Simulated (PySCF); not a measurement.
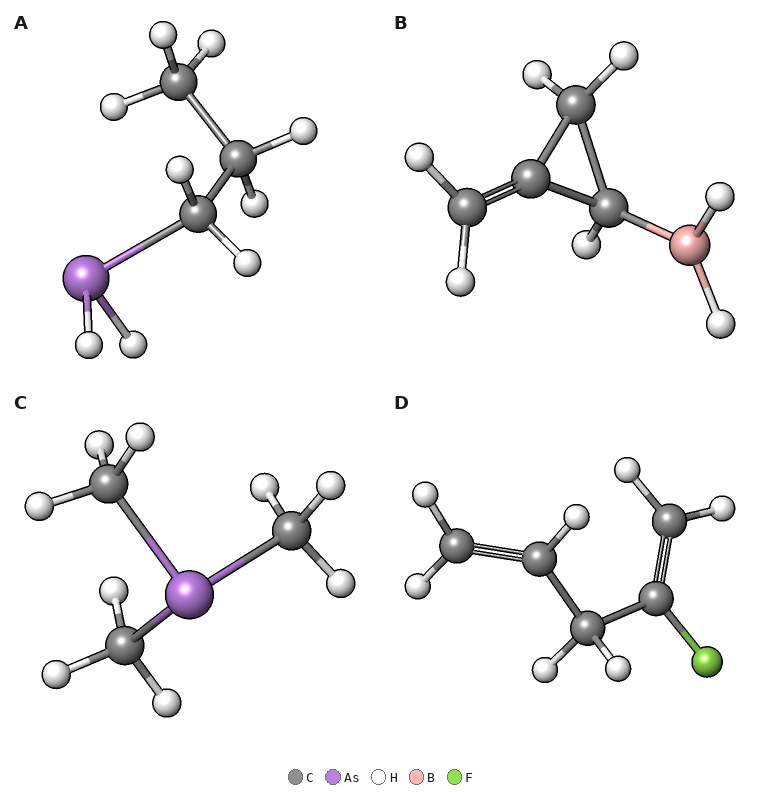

Figure drawn from computed geometries.

Question: Which panel belongs to which SMILES?
(1) CCC[AsH2]
(2) C[As](C)C
(3) C=CCC(=C)F
(4) B[C@@H]1CC1=C

Answer: A is (1), B is (4), C is (2), D is (3).

Run times: 4 timed runs behind this (inputs of 12 to 13 atoms) took 20 to 73 s of wall time each, on one thread of various Arm Neoverse processors. The hosts were shared with other jobs, which can slow a run.
